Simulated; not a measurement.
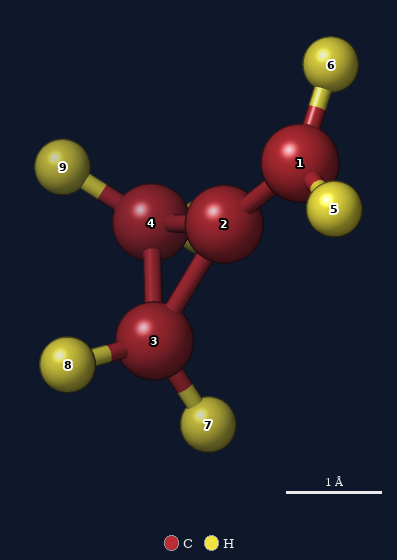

Figure 1. The input geometry (ball-and-stick view, seen at a tilt; atoms are numbered from 1 in the order of the input). Bond lengths as drawn: C–C 1.33 to 1.54 Å and C–H 1.10 Å.

**Frequency calculation, with input and output: C$_{4}$H$_{6}$**

C$_{4}$H$_{6}$, computed with PBE/def2-SVP, RKS.

The geometry was optimised with PBE/def2-SVP. Figures and captions count atoms from 1; the log counts them from 0 in places.

### Input file
```yaml
crystal:
  periodic: [false, false, false]
  atoms:
    - {symbol: C, position_ang: [-1.262671, 0.758977, -0.837961]}
    - {symbol: C, position_ang: [-0.269052, 0.161747, -0.178529]}
    - {symbol: C, position_ang: [0.566716, -1.034222, 0.016323]}
    - {symbol: C, position_ang: [0.764480, 0.234065, 0.867128]}
    - {symbol: H, position_ang: [-1.809490, 0.238932, -1.641442]}
    - {symbol: H, position_ang: [-1.567828, 1.791095, -0.599952]}
    - {symbol: H, position_ang: [0.123423, -1.921489, 0.502000]}
    - {symbol: H, position_ang: [1.334365, -1.277473, -0.739423]}
    - {symbol: H, position_ang: [1.665503, 0.846194, 0.685214]}
    - {symbol: H, position_ang: [0.454563, 0.202162, 1.926632]}
basis:
  gaussian:
    orbitals: def2-SVP
hamiltonian:
  xc: {name: PBE}
phonons:
  temperatures:
    t_min: 298.15
    t_max: 298.15
    t_step: 1
```

Hardware: 1 thread of Arm Neoverse V1, 24 GiB of memory available, shared host.

Run as:
```bash
dft run molecule.yaml --threads 1 --pin off --max-ram 3480MiB --events-out events.jsonl --progress --plain --runs-dir runs
```

### The program's output
```
Functional definition: PBE
  name "PBE"
  parameter kappa = 0.804
  parameter beta = 0.06672455060314922
  exchange = pbe_x(kappa = kappa, mu = beta*pi^2/3)
  correlation = pbe_c(beta = beta)
980 factors; their error is unknown
mean field evaluation 1: about -4226.1330 eV, gradient 5.7e1 eV
mean field evaluation 2: about -4217.7754 eV, gradient 7.9e1 eV
mean field evaluation 4: about -4234.9509 eV, gradient 8.0e0 eV
mean field evaluation 8: about -4235.0627 eV, gradient 3.5e-1 eV
mean field evaluation 16: about -4235.0630 eV, gradient 4.6e-5 eV
mean field -4235.06297852 eV, -155.6356938319 hartree, gradient 4.6e-5 eV, S^2 0.000000; 0 other end points of the search recorded, 0 dependent functions left out
the calculation of the forces begins
reference -4235.06300990 eV, -155.6356949850 hartree; 15, 15 occupied and 71, 71 virtual orbitals, 980 factors
these checks for a lower state are left out or cut short: stability, starts, cluster_reference, orbital_swaps, neighbouring_geometries, increment
980 factors; their error is unknown
mean field -4235.06282533 eV, -155.6356882022 hartree, gradient 7.1e-7 eV, S^2 0.000000; 0 other end points of the search recorded, 0 dependent functions left out
[... from here on the field's lines of each further geometry are left out, up to the last ...]
the calculation of the forces begins
reference -4235.06291671 eV, -155.6356915602 hartree; 15, 15 occupied and 71, 71 virtual orbitals, 980 factors
these checks for a lower state are left out or cut short: stability, starts, cluster_reference, orbital_swaps, neighbouring_geometries, increment
980 factors; their error is unknown
mean field -4235.06288369 eV, -155.6356903469 hartree, gradient 7.1e-7 eV, S^2 0.000000; 0 other end points of the search recorded, 0 dependent functions left out
the calculation of the forces begins
reference -4235.06291507 eV, -155.6356915000 hartree; 15, 15 occupied and 71, 71 virtual orbitals, 980 factors
Total energy: -4235.06300990 eV, -155.6356949850 hartree
Atom 0 at    -1.262671     0.758977    -0.837961 Å, force     0.000081    -0.000087    -0.000053 eV/Å
Atom 1 at    -0.269052     0.161747    -0.178529 Å, force    -0.000078    -0.000023    -0.000022 eV/Å
Atom 2 at     0.566716    -1.034222     0.016323 Å, force     0.000332     0.000123    -0.000292 eV/Å
Atom 3 at     0.764480     0.234065     0.867128 Å, force    -0.000263    -0.000080     0.000387 eV/Å
Atom 4 at    -1.809490     0.238932    -1.641442 Å, force    -0.000235    -0.000098     0.000298 eV/Å
Atom 5 at    -1.567828     1.791095    -0.599952 Å, force     0.000333     0.000085    -0.000135 eV/Å
Atom 6 at     0.123423    -1.921489     0.502000 Å, force    -0.000026     0.000178    -0.000144 eV/Å
Atom 7 at     1.334365    -1.277473    -0.739423 Å, force     0.000107    -0.000232    -0.000180 eV/Å
Atom 8 at     1.665503     0.846194     0.685214 Å, force    -0.000268    -0.000056    -0.000016 eV/Å
Atom 9 at     0.454563     0.202162     1.926632 Å, force     0.000015     0.000188     0.000157 eV/Å
Dipole moment:     0.062735    -0.037710     0.041627 e Å
Vibrations: 287.35 346.55 585.23 725.69 746.63 870.99 881.49 912.10 990.00 1023.21 1036.71 1061.33 1104.82 1115.33 1364.38 1365.10 1409.82 1808.59 3035.10 3035.18 3062.57 3116.40 3125.95 3156.56 cm⁻¹, zero-point energy 2.242073 eV
```

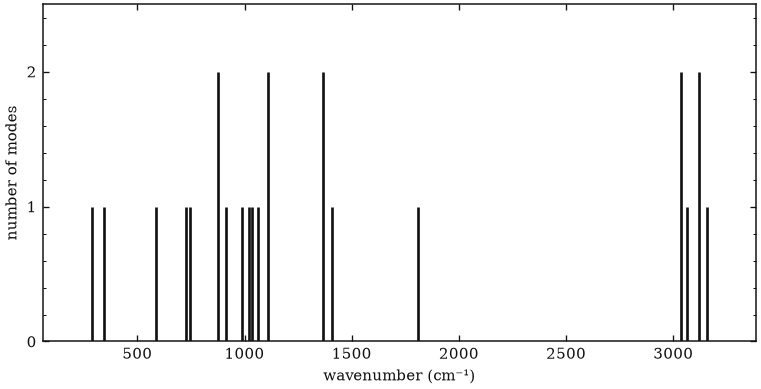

Figure 2. Harmonic vibrational wavenumbers from the force constants; neighbouring modes closer than 13 cm⁻¹ are counted in one stick. 24 modes from 287 to 3157 cm⁻¹, none imaginary.

### Summary

- outcome: converged
- total energy: −155.635695 hartree
- basis functions: 86
- largest force: 0.000 eV/Å
- zero-point energy: 0.082395 hartree
- dipole moment: 0.40 D
- wavenumbers, lowest and highest: 287 and 3157 cm⁻¹
- wall time: 89 s
- peak memory: 0.11 GiB
